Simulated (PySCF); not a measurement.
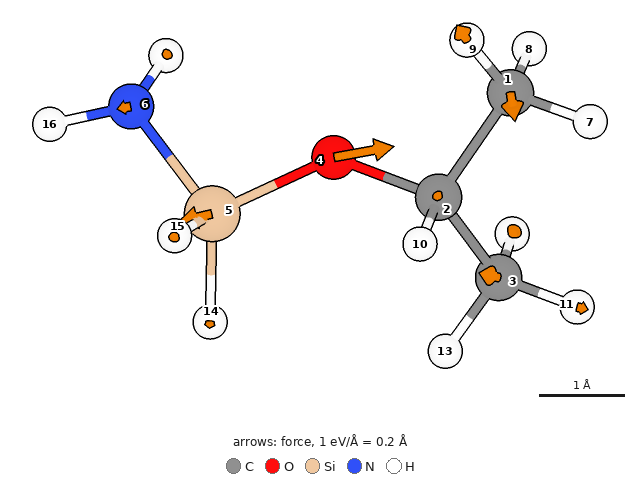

Starting geometry of C$_{3}$H$_{11}$NOSi with the computed forces as orange arrows. A ball-and-stick model, seen at a tilt.

The start comes from GFN2-xTB. Its atoms were then displaced at random by about 0.01 Å.

The calculation used PBE0-D3(BJ)/def2-SVP geometry optimisation, gas phase (PySCF 2.14.0, density-fitted response routines). 

### Is this structure relaxed? If not, where do the atoms go?

It isn't relaxed: the largest force vector, on the O atom, is 3.70 eV/Å. The final displacements have little in common with the starting forces (cosine between the two patterns −0.06). The atom that moves furthest after the best rigid fit is an H atom (2.30 Å). By element the largest moves are H 2.30 Å, N 0.88 Å, Si 0.71 Å, C 0.52 Å, O 0.23 Å. Some distances before and after: O–Si 1.582 → 1.668 Å, C–H 1.062 → 1.101 Å, C–O 1.438 → 1.412 Å, C–C 1.538 → 1.517 Å. Among the angles between lasting bonds that change: O–Si–N 100.5° → 113.6°, N–Si–H 116.6° → 110.1°, O–Si–H 111.1° → 106.0°. Among other motions, groups turn about C–O by about 55°, O–Si by about 50°. The energy falls by 35.5 kJ/mol in 25 geometry steps. Cost: 5.9 min on 1 thread of Arm Neoverse N1, on a shared host.
